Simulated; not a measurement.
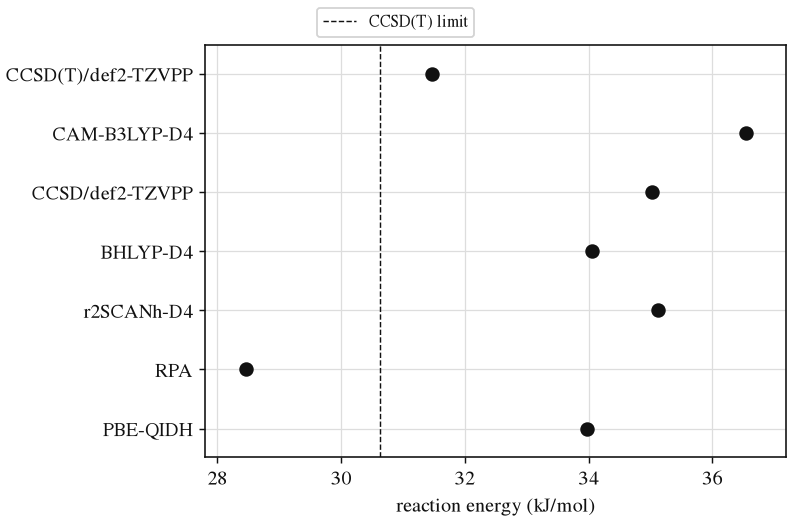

Electronic reaction energy of C₂H₇BO (BCOC) + CH₄S (CS) → C₃H₈OS (COCSC) + BH₃ (B) (SMILES in brackets) at several levels (functionals in def2-TZVPP unless a basis is named), isolated molecules at PBE0-D4 triple-zeta geometries, minima by their frequencies, no zero-point or thermal terms. The line is frozen-core CCSD(T) at the basis limit (MP2 extrapolated from triple and quadruple zeta, plus CCSD(T) less MP2 in a smaller set). RPA and PBE-QIDH hold a correlation term that converges slowly with the basis, so part of the distance to the limit is basis error. No dispersion term is added to PBE-QIDH. The distance of CCSD(T)/def2-TZVPP and CCSD/def2-TZVPP to the limit includes basis error.

**What do zero-point energy and temperature add?**

Zero-point change 0.2 kJ/mol; at 298.15 K and 1 bar the CCSD(T) limit plus thermal terms gives an enthalpy of reaction of 32.4 and a free energy of 39.4 kJ/mol (harmonic PBE0-D4 modes, ideal gas).

**Give the values.**

```csv
level,kJ/mol,less CCSD(T) limit
CCSD(T)/def2-TZVPP,31.5,0.8
CAM-B3LYP-D4,36.5,5.9
CCSD/def2-TZVPP,35.0,4.4
BHLYP-D4,34.1,3.4
r2SCANh-D4,35.1,4.5
RPA,28.5,−2.2
PBE-QIDH,34.0,3.4
CCSD(T) limit,30.6,0.0
```

Note: one conformer of each flexible molecule.
